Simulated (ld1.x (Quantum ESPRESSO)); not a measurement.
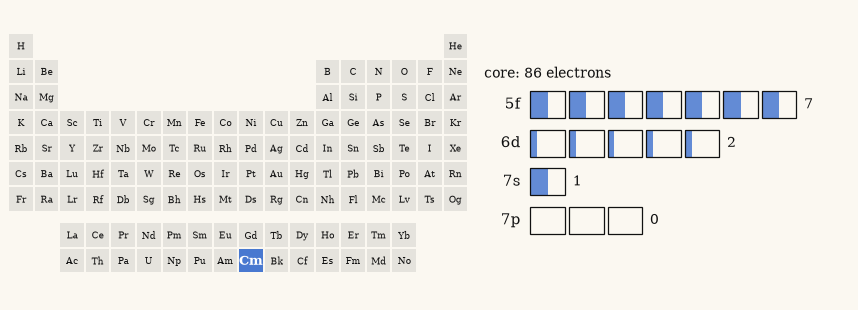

Left, the place of curium in the periodic table; right, the valence shells of the reference configuration: a box for each of the 2l + 1 orbitals, shaded by the share of the shell that is filled, with the electron count at the right.

## Cm: pseudopotential generation (part 1 of 2)

- system: curium (Cm, Z = 96), core [Rn], reference valence 5f7 6d2 7s1 7p0, valence charge 10.
- method: TM potential, PBE, scalar-relativistic, made with ld1.x (Quantum ESPRESSO) 7.5

### Input
```
 &input
   title='Cm', zed=96., rel=1, dft='PBE', iswitch=3,
   config='[Rn] 5f7 6d2 7s1 7p0',
   nld=4, rlderiv=4.55, eminld=-2.0, emaxld=5.0, deld=0.02
 /
 &inputp
   pseudotype=2, tm=.true., lloc=2,
   nlcc=.true., rcore=1.10,
   file_pseudopw='Cm.UPF', file_wfcaegen='ae.wfc', file_wfcncgen='nc.wfc', file_beta='beta', file_chi='chi'
 /
4
7S  1  0   1.00   0.00  3.30  3.30  0.0
7P  2  1   0.00   0.00  4.20  4.20  0.0
5F  4  3   7.00   0.00  1.30  1.30  0.0
6D  3  2   2.00   0.00  4.00  4.00  0.0
 &test
   configts(1)='5f7 6d2 7s1 7p0'
 /
```

### Input of the test run
```
 &input
   title='Cm', zed=96., rel=1, dft='PBE', iswitch=2,
   config='[Rn] 5f7 6d2 7s1 7p0'
 /
 &test
   file_pseudo='Cm.UPF', nconf=8,
   configts(1)='5f7 6d2 7s1 7p0',
   configts(2)='5f7 6d1 7s2 7p0',
   configts(3)='5f7 6d1 7s1 7p0',
   configts(4)='5f7 6d1 7s0 7p0',
   configts(5)='5f6 6d1 7s2 7p0',
   configts(6)='5f6 6d2 7s2 7p0',
   configts(7)='5f7 6d2 7s0 7p0',
   configts(8)='5f7 6d1.5 7s1.5 7p0'
 /
```

Hardware: 1 CPU thread, shared host.

Launched with:
```bash
ld1.x < Cm.in > Cm.out
```

### Log
```
     Program LD1 v.7.5
     --------------------------- All-electron run ----------------------------

     Cm
     scalar relativistic calculation

     atomic number is 96.00
     dft =PBE   lsd =0 sic =0 latt =0  beta=0.20 tr2=1.0E-14
     Exchange-correlation= PBE
                           (   1   4   3   4   0   0   0)
     mesh =1295 r(mesh) = 100.54967 a.u. xmin = -7.00 dx = 0.01250
     1 Ry =  13.60569312 eV, c = 137.03599908

     n l     nl                  e(Ry)          e(Ha)          e(eV)
     1 0     1S 1( 2.00)     -9480.2363     -4740.1181   -128985.1856
     2 0     2S 1( 2.00)     -1802.1397      -901.0699    -24519.3601
     2 1     2P 1( 6.00)     -1471.7216      -735.8608    -20023.7926
     3 0     3S 1( 2.00)      -461.3874      -230.6937     -6277.4952
     3 1     3P 1( 6.00)      -370.6842      -185.3421     -5043.4159
     4 0     4S 1( 2.00)      -120.6594       -60.3297     -1641.6549
     4 1     4P 1( 6.00)       -91.1128       -45.5564     -1239.6532
     3 2     3D 1(10.00)      -297.6145      -148.8072     -4049.2512
     5 0     5S 1( 2.00)       -27.4609       -13.7305      -373.6249
     5 1     5P 1( 6.00)       -18.1385        -9.0693      -246.7870
     4 2     4D 1(10.00)       -63.3221       -31.6610      -861.5405
     6 0     6S 1( 2.00)        -4.0629        -2.0314       -55.2785
     5 2     5D 1(10.00)        -8.8434        -4.4217      -120.3202
     4 3     4F 1(14.00)       -34.5167       -17.2584      -469.6237
     6 1     6P 1( 6.00)        -1.8560        -0.9280       -25.2524
     5 3     5F 1( 7.00)        -0.4461        -0.2230        -6.0694
     6 2     6D 1( 2.00)        -0.1208        -0.0604        -1.6439
     7 0     7S 1( 1.00)        -0.3142        -0.1571        -4.2744
     7 1     7P 1( 0.00)        -0.0776        -0.0388        -1.0561

     final scf error:  4.7E-15 reached in  37 iterations

     Etot =  -62451.128261 Ry,  -31225.564130 Ha, -849690.886298 eV

     Ekin =   75031.437415 Ry,   37515.718707 Ha, 1020854.712042 eV
     Encl = -159531.423041 Ry,  -79765.711520 Ha,-2170535.585365 eV
     Eh   =   23068.931565 Ry,   11534.465782 Ha,  313868.803544 eV
     Exc  =   -1020.074199 Ry,    -510.037100 Ha,  -13878.816518 eV

     normalization and overlap integrals

     s(1S/1S) =  1.000000  <r> =   0.0128  <r2> =    0.0002  r(max) =   0.0075
     s(2S/2S) =  1.000000  <r> =   0.0536  <r2> =    0.0034  r(max) =   0.0450
     s(2P/2P) =  1.000000  <r> =   0.0506  <r2> =    0.0031  r(max) =   0.0392
     s(3S/3S) =  1.000000  <r> =   0.1385  <r2> =    0.0220  r(max) =   0.1285
     s(3P/3P) =  1.000000  <r> =   0.1439  <r2> =    0.0240  r(max) =   0.1318
     s(4S/4S) =  1.000000  <r> =   0.2986  <r2> =    0.1006  r(max) =   0.2860
     s(4P/4P) =  1.000000  <r> =   0.3237  <r2> =    0.1189  r(max) =   0.3082
     s(3D/3D) =  1.000000  <r> =   0.1312  <r2> =    0.0201  r(max) =   0.1079
     s(5S/5S) =  1.000000  <r> =   0.6128  <r2> =    0.4195  r(max) =   0.5831
     s(5P/5P) =  1.000000  <r> =   0.6923  <r2> =    0.5376  r(max) =   0.6526
     s(4D/4D) =  1.000000  <r> =   0.3351  <r2> =    0.1291  r(max) =   0.3082
     s(6S/6S) =  1.000000  <r> =   1.3443  <r2> =    2.0196  r(max) =   1.2345
     s(5D/5D) =  1.000000  <r> =   0.8042  <r2> =    0.7340  r(max) =   0.7303
     s(4F/4F) =  1.000000  <r> =   0.3275  <r2> =    0.1250  r(max) =   0.2653
     s(6P/6P) =  1.000000  <r> =   1.6869  <r2> =    3.2108  r(max) =   1.4891
     s(5F/5F) =  1.000000  <r> =   1.2357  <r2> =    1.8984  r(max) =   0.9145
     s(6D/6D) =  1.000000  <r> =   3.3715  <r2> =   14.1737  r(max) =   2.2777
     s(7S/7S) =  1.000000  <r> =   3.9007  <r2> =   17.3159  r(max) =   3.2728
     s(7P/7P) =  1.000000  <r> =   6.2632  <r2> =   45.5484  r(max) =   5.0061

     ------------------------ End of All-electron run ------------------------

     --------------------- Generating NC pseudopotential ---------------------

      Generating local pot.: lloc=2, matching radius rcloc =   4.0000

      Computing core charge for nlcc:

       r > 1.10 : true rho core
       r < 1.10 : rho core = a sin(br)/r    a=  18.85  b=   2.23

      Integrated core pseudo-charge :  18.09

      Wfc   7S  rcut= 3.273  Using Troullier-Martins method

      Wfc   7P  rcut= 4.202  Using Troullier-Martins method

      Wfc   5F  rcut= 1.298  Using Troullier-Martins method

     ------------------- End of pseudopotential generation -------------------

     --------------------------- All-electron run ----------------------------

     Cm
     scalar relativistic calculation

     atomic number is 96.00
     dft =PBE   lsd =0 sic =0 latt =0  beta=0.20 tr2=1.0E-14
     Exchange-correlation= PBE
                           (   1   4   3   4   0   0   0)
     mesh =1295 r(mesh) = 100.54967 a.u. xmin = -7.00 dx = 0.01250
     1 Ry =  13.60569312 eV, c = 137.03599908

     n l     nl                  e(Ry)          e(Ha)          e(eV)
     1 0     1S 1( 2.00)     -9480.2363     -4740.1181   -128985.1856
     2 0     2S 1( 2.00)     -1802.1397      -901.0699    -24519.3601
     2 1     2P 1( 6.00)     -1471.7216      -735.8608    -20023.7926
     3 0     3S 1( 2.00)      -461.3874      -230.6937     -6277.4952
     3 1     3P 1( 6.00)      -370.6842      -185.3421     -5043.4159
     4 0     4S 1( 2.00)      -120.6594       -60.3297     -1641.6549
     4 1     4P 1( 6.00)       -91.1128       -45.5564     -1239.6532
     3 2     3D 1(10.00)      -297.6145      -148.8072     -4049.2512
     5 0     5S 1( 2.00)       -27.4609       -13.7305      -373.6249
     5 1     5P 1( 6.00)       -18.1385        -9.0693      -246.7870
     4 2     4D 1(10.00)       -63.3221       -31.6610      -861.5405
     6 0     6S 1( 2.00)        -4.0629        -2.0314       -55.2785
     5 2     5D 1(10.00)        -8.8434        -4.4217      -120.3202
     4 3     4F 1(14.00)       -34.5167       -17.2584      -469.6237
     6 1     6P 1( 6.00)        -1.8560        -0.9280       -25.2524
     5 3     5F 1( 7.00)        -0.4461        -0.2230        -6.0694
     6 2     6D 1( 2.00)        -0.1208        -0.0604        -1.6439
     7 0     7S 1( 1.00)        -0.3142        -0.1571        -4.2744
     7 1     7P 1( 0.00)        -0.0776        -0.0388        -1.0561

     final scf error:  4.7E-15 reached in  37 iterations

     Etot =  -62451.128261 Ry,  -31225.564130 Ha, -849690.886298 eV

     Ekin =   75031.437415 Ry,   37515.718707 Ha, 1020854.712042 eV
     Encl = -159531.423041 Ry,  -79765.711520 Ha,-2170535.585365 eV
     Eh   =   23068.931565 Ry,   11534.465782 Ha,  313868.803544 eV
     Exc  =   -1020.074199 Ry,    -510.037100 Ha,  -13878.816518 eV

     normalization and overlap integrals

     s(1S/1S) =  1.000000  <r> =   0.0128  <r2> =    0.0002  r(max) =   0.0075
     s(2S/2S) =  1.000000  <r> =   0.0536  <r2> =    0.0034  r(max) =   0.0450
     s(2P/2P) =  1.000000  <r> =   0.0506  <r2> =    0.0031  r(max) =   0.0392
     s(3S/3S) =  1.000000  <r> =   0.1385  <r2> =    0.0220  r(max) =   0.1285
     s(3P/3P) =  1.000000  <r> =   0.1439  <r2> =    0.0240  r(max) =   0.1318
     s(4S/4S) =  1.000000  <r> =   0.2986  <r2> =    0.1006  r(max) =   0.2860
     s(4P/4P) =  1.000000  <r> =   0.3237  <r2> =    0.1189  r(max) =   0.3082
     s(3D/3D) =  1.000000  <r> =   0.1312  <r2> =    0.0201  r(max) =   0.1079
     s(5S/5S) =  1.000000  <r> =   0.6128  <r2> =    0.4195  r(max) =   0.5831
     s(5P/5P) =  1.000000  <r> =   0.6923  <r2> =    0.5376  r(max) =   0.6526
     s(4D/4D) =  1.000000  <r> =   0.3351  <r2> =    0.1291  r(max) =   0.3082
     s(6S/6S) =  1.000000  <r> =   1.3443  <r2> =    2.0196  r(max) =   1.2345
     s(5D/5D) =  1.000000  <r> =   0.8042  <r2> =    0.7340  r(max) =   0.7303
     s(4F/4F) =  1.000000  <r> =   0.3275  <r2> =    0.1250  r(max) =   0.2653
     s(6P/6P) =  1.000000  <r> =   1.6869  <r2> =    3.2108  r(max) =   1.4891
     s(5F/5F) =  1.000000  <r> =   1.2357  <r2> =    1.8984  r(max) =   0.9145
     s(6D/6D) =  1.000000  <r> =   3.3715  <r2> =   14.1737  r(max) =   2.2777
     s(7S/7S) =  1.000000  <r> =   3.9007  <r2> =   17.3159  r(max) =   3.2728
     s(7P/7P) =  1.000000  <r> =   6.2632  <r2> =   45.5484  r(max) =   5.0061

     ------------------------ End of All-electron run ------------------------

     Computing logarithmic derivative in   4.55817

       Warning: n=4, l=3 expected 0 nodes, found 1
       Setting wfc to zero for this iteration
       (This warning will only be printed once per wavefunction)

     Computing logarithmic derivative in   4.55817
     Computing the partial wave expansion
     R is outside the sphere for l=    0 j= 0.00
     R is outside the sphere for l=    1 j= 0.00
       no projector for channel:   2
     R is outside the sphere for l=    3 j= 0.00

     ---------------------- Testing the pseudopotential ----------------------

     Cm
     scalar relativistic calculation

     atomic number is 96.00   valence charge is 10.00
     dft =PBE   lsd =0 sic =0 latt =0  beta=0.20 tr2=1.0E-14
     mesh =1295 r(mesh) = 100.54967 xmin = -7.00 dx = 0.01250

     n l     nl             e AE (Ry)        e PS (Ry)    De AE-PS (Ry)
     4 3     5F   1( 7.00)       -0.44609       -0.44606       -0.00004
     3 2     6D   1( 2.00)       -0.12082       -0.12082        0.00000
     1 0     7S   1( 1.00)       -0.31416       -0.31416        0.00000
     2 1     7P   1( 0.00)       -0.07762       -0.07762       -0.00000

     eps = 2.2E-15  iter = 19

     Etot =  -62451.128261 Ry,  -31225.564130 Ha, -849690.886298 eV
     Etotps =   -82.986631 Ry,     -41.493315 Ha,   -1129.090630 eV

     Ekin =     108.163678 Ry,      54.081839 Ha,    1471.641813 eV
     Encl =    -118.203100 Ry,     -59.101550 Ha,   -1608.235102 eV
     Ehrt =      52.345154 Ry,      26.172577 Ha,     712.192108 eV
     Ecxc =     -43.916339 Ry,     -21.958170 Ha,    -597.512238 eV
     (Ecc =     -27.949677 Ry,     -13.974838 Ha,    -380.274725 eV)
     Epseu=     -81.376024 Ry,     -40.688012 Ha,   -1107.177212 eV

     ---------------------- End of pseudopotential test ----------------------
```

### Output of the test run (extracts)
```
     ---------------------- Testing the pseudopotential ----------------------

     Cm
     scalar relativistic calculation

     atomic number is 96.00   valence charge is 10.00
     dft =PBE   lsd =0 sic =0 latt =0  beta=0.20 tr2=1.0E-14
     mesh =1295 r(mesh) = 100.54967 xmin = -7.00 dx = 0.01250

     n l     nl             e AE (Ry)        e PS (Ry)    De AE-PS (Ry)
     4 3     5F   1( 7.00)       -0.44609       -0.44606       -0.00004
     3 2     6D   1( 2.00)       -0.12082       -0.12082        0.00000
     1 0     7S   1( 1.00)       -0.31416       -0.31416        0.00000
     2 1     7P   1( 0.00)       -0.07762       -0.07762       -0.00000

     eps = 1.0E-15  iter = 16

     Etot =  -62451.128260 Ry,  -31225.564130 Ha, -849690.886292 eV
     Etotps =   -82.986631 Ry,     -41.493315 Ha,   -1129.090630 eV

     Ekin =     108.163680 Ry,      54.081840 Ha,    1471.641834 eV
     Encl =    -118.203100 Ry,     -59.101550 Ha,   -1608.235109 eV
     Ehrt =      52.345155 Ry,      26.172577 Ha,     712.192115 eV
     Ecxc =     -43.916340 Ry,     -21.958170 Ha,    -597.512240 eV
     (Ecc =     -27.949677 Ry,     -13.974838 Ha,    -380.274725 eV)
     Epseu=     -81.376025 Ry,     -40.688013 Ha,   -1107.177229 eV

     ---------------------- End of pseudopotential test ----------------------

     ---------------------- Testing the pseudopotential ----------------------

     Cm
     scalar relativistic calculation

     atomic number is 96.00   valence charge is 10.00
     dft =PBE   lsd =0 sic =0 latt =0  beta=0.20 tr2=1.0E-14
     mesh =1295 r(mesh) = 100.54967 xmin = -7.00 dx = 0.01250

     n l     nl             e AE (Ry)        e PS (Ry)    De AE-PS (Ry)
     4 3     5F   1( 7.00)       -0.49976       -0.51539        0.01563  !
     3 2     6D   1( 1.00)       -0.14747       -0.14997        0.00250
     1 0     7S   1( 2.00)       -0.33269       -0.33290        0.00021
     2 1     7P   1( 0.00)       -0.08176       -0.08112       -0.00065

     eps = 7.3E-15  iter = 15

     Etot =  -62451.317564 Ry,  -31225.658782 Ha, -849693.461907 eV
     Etotps =   -83.175201 Ry,     -41.587600 Ha,   -1131.656257 eV
     dEtot_ae =      -0.189304 Ry
     dEtot_ps =      -0.188570 Ry,   Delta E=      -0.000734 Ry

     Ekin =     107.856187 Ry,      53.928094 Ha,    1467.458186 eV
     Encl =    -117.397890 Ry,     -58.698945 Ha,   -1597.279661 eV
     Ehrt =      51.791567 Ry,      25.895783 Ha,     704.660166 eV
     Ecxc =     -43.812140 Ry,     -21.906070 Ha,    -596.094533 eV
     (Ecc =     -27.949677 Ry,     -13.974838 Ha,    -380.274725 eV)
     Epseu=     -81.612925 Ry,     -40.806463 Ha,   -1110.400414 eV

     ---------------------- End of pseudopotential test ----------------------

     ---------------------- Testing the pseudopotential ----------------------

     Cm
     scalar relativistic calculation

     atomic number is 96.00   valence charge is 10.00
     dft =PBE   lsd =0 sic =0 latt =0  beta=0.20 tr2=1.0E-14
     mesh =1295 r(mesh) = 100.54967 xmin = -7.00 dx = 0.01250

     n l     nl             e AE (Ry)        e PS (Ry)    De AE-PS (Ry)
     4 3     5F   1( 7.00)       -0.97118       -1.53237        0.56118  !
     3 2     6D   1( 1.00)       -0.57550       -1.07659        0.50110  !
     1 0     7S   1( 1.00)       -0.72665       -0.86041        0.13377  !
     2 1     7P   1( 0.00)       -0.40269       -0.40269        0.00000

     eps = 3.3E-15  iter = 45

     Etot =  -62450.792676 Ry,  -31225.396338 Ha, -849686.320443 eV
     Etotps =   -82.562259 Ry,     -41.281129 Ha,   -1123.316756 eV
     dEtot_ae =       0.335584 Ry
     dEtot_ps =       0.424372 Ry,   Delta E=      -0.088788 Ry

     Ekin =     107.465049 Ry,      53.732524 Ha,    1462.136472 eV
     Encl =    -107.117507 Ry,     -53.558754 Ha,   -1457.407929 eV
     Ehrt =      42.775953 Ry,      21.387976 Ha,     581.996485 eV
     Ecxc =     -43.173781 Ry,     -21.586890 Ha,    -587.409214 eV
     (Ecc =     -27.949677 Ry,     -13.974838 Ha,    -380.274725 eV)
     Epseu=     -82.511972 Ry,     -41.255986 Ha,   -1122.632570 eV

     ---------------------- End of pseudopotential test ----------------------

     ---------------------- Testing the pseudopotential ----------------------

     Cm
     scalar relativistic calculation

     atomic number is 96.00   valence charge is 10.00
     dft =PBE   lsd =0 sic =0 latt =0  beta=0.20 tr2=1.0E-14
     mesh =1295 r(mesh) = 100.54967 xmin = -7.00 dx = 0.01250

     n l     nl             e AE (Ry)        e PS (Ry)    De AE-PS (Ry)
     4 3     5F   1( 7.00)       -1.51824       -1.53237        0.01412  !
     3 2     6D   1( 1.00)       -1.06752       -1.07659        0.00907  !
     1 0     7S   1( 0.00)       -1.16813       -1.36444        0.19631  !
     2 1     7P   1( 0.00)       -0.77348       -0.83066        0.05718  !

     eps = 7.2E-16  iter =  9

     Etot =  -62449.849555 Ry,  -31224.924777 Ha, -849673.488621 eV
     Etotps =   -81.701845 Ry,     -40.850922 Ha,   -1111.610229 eV
     dEtot_ae =       1.278705 Ry
     dEtot_ps =       1.284786 Ry,   Delta E=      -0.006081 Ry

     Ekin =     108.325464 Ry,      54.162732 Ha,    1473.843023 eV
     Encl =    -107.117508 Ry,     -53.558754 Ha,   -1457.407939 eV
     Ehrt =      42.775953 Ry,      21.387977 Ha,     581.996494 eV
     Ecxc =     -43.173781 Ry,     -21.586891 Ha,    -587.409217 eV
     (Ecc =     -27.949677 Ry,     -13.974838 Ha,    -380.274725 eV)
     Epseu=     -82.511973 Ry,     -41.255987 Ha,   -1122.632590 eV

     ---------------------- End of pseudopotential test ----------------------

     ---------------------- Testing the pseudopotential ----------------------

     Cm
     scalar relativistic calculation

     atomic number is 96.00   valence charge is 10.00
     dft =PBE   lsd =0 sic =0 latt =0  beta=0.20 tr2=1.0E-14
     mesh =1295 r(mesh) = 100.54967 xmin = -7.00 dx = 0.01250

     n l     nl             e AE (Ry)        e PS (Ry)    De AE-PS (Ry)
     4 3     5F   1( 6.00)       -1.37055       -1.80380        0.43324  !
     3 2     6D   1( 1.00)       -0.72758       -0.82502        0.09744  !
     1 0     7S   1( 2.00)       -0.82060       -0.82060        0.00000
     2 1     7P   1( 0.00)       -0.45223       -0.45223        0.00000

     eps = 5.6E-15  iter = 36

     Etot =  -62450.394428 Ry,  -31225.197214 Ha, -849680.901994 eV
     Etotps =   -41.238680 Ry,     -20.619340 Ha,    -561.080827 eV
     dEtot_ae =       0.733832 Ry
     dEtot_ps =      41.747950 Ry,   Delta E=     -41.014118 Ry

     Ekin =     -13.289003 Ry,      -6.644502 Ha,    -180.806102 eV
     Encl =       0.000000 Ry,       0.000000 Ha,       0.000000 eV
     Ehrt =       0.000000 Ry,       0.000000 Ha,       0.000000 eV
     Ecxc =     -27.949677 Ry,     -13.974838 Ha,    -380.274725 eV
     (Ecc =     -27.949677 Ry,     -13.974838 Ha,    -380.274725 eV)

     ---------------------- End of pseudopotential test ----------------------

     ---------------------- Testing the pseudopotential ----------------------

     Cm
     scalar relativistic calculation

     atomic number is 96.00   valence charge is 10.00
     dft =PBE   lsd =0 sic =0 latt =0  beta=0.20 tr2=1.0E-14
     mesh =1295 r(mesh) = 100.54967 xmin = -7.00 dx = 0.01250

     n l     nl             e AE (Ry)        e PS (Ry)    De AE-PS (Ry)
     4 3     5F   1( 6.00)       -0.77859       -1.15963        0.38104  !
     3 2     6D   1( 2.00)       -0.21128       -0.00000       -0.21128  !
     1 0     7S   1( 2.00)       -0.36343       -0.36343        0.00000
     2 1     7P   1( 0.00)       -0.08724       -0.08724        0.00000

     eps = 8.1E-15  iter = 38

     Etot =  -62450.854585 Ry,  -31225.427292 Ha, -849687.162748 eV
     Etotps =   -36.431736 Ry,     -18.215868 Ha,    -495.679019 eV
     dEtot_ae =       0.273675 Ry
     dEtot_ps =      46.554895 Ry,   Delta E=     -46.281219 Ry

     Ekin =       4.748125 Ry,       2.374063 Ha,      64.601537 eV
     Encl =     -12.970811 Ry,      -6.485406 Ha,    -176.476879 eV
     Ehrt =       0.918361 Ry,       0.459181 Ha,      12.494944 eV
     Ecxc =     -29.127411 Ry,     -14.563706 Ha,    -396.298621 eV
     (Ecc =     -27.949677 Ry,     -13.974838 Ha,    -380.274725 eV)

     ---------------------- End of pseudopotential test ----------------------

     ---------------------- Testing the pseudopotential ----------------------

     Cm
     scalar relativistic calculation

     atomic number is 96.00   valence charge is 10.00
     dft =PBE   lsd =0 sic =0 latt =0  beta=0.20 tr2=1.0E-14
     mesh =1295 r(mesh) = 100.54967 xmin = -7.00 dx = 0.01250

     n l     nl             e AE (Ry)        e PS (Ry)    De AE-PS (Ry)
     4 3     5F   1( 7.00)       -0.88214       -0.87861       -0.00353
     3 2     6D   1( 2.00)       -0.51963       -0.52107        0.00145
     1 0     7S   1( 0.00)       -0.68539       -0.69276        0.00737  !
     2 1     7P   1( 0.00)       -0.37819       -0.38083        0.00264

     eps = 1.5E-15  iter = 10

     Etot =  -62450.634297 Ry,  -31225.317149 Ha, -849684.165587 eV
     Etotps =   -82.491566 Ry,     -41.245783 Ha,   -1122.354938 eV
     dEtot_ae =       0.493963 Ry
     dEtot_ps =       0.495064 Ry,   Delta E=      -0.001102 Ry

     Ekin =     108.465597 Ry,      54.232799 Ha,    1475.749631 eV
     Encl =    -113.882708 Ry,     -56.941354 Ha,   -1549.453176 eV
     Ehrt =      48.257297 Ry,      24.128649 Ha,     656.573978 eV
     Ecxc =     -43.675599 Ry,     -21.837800 Ha,    -594.236802 eV
     (Ecc =     -27.949677 Ry,     -13.974838 Ha,    -380.274725 eV)
     Epseu=     -81.656154 Ry,     -40.828077 Ha,   -1110.988568 eV
```

(Continued in part 2.) Outcome of the run: generated, with a ghost state; ld1.x warns of wrong node counts.

Timing: the run behind this needed 3.4 s of wall time on one thread (processor not recorded).
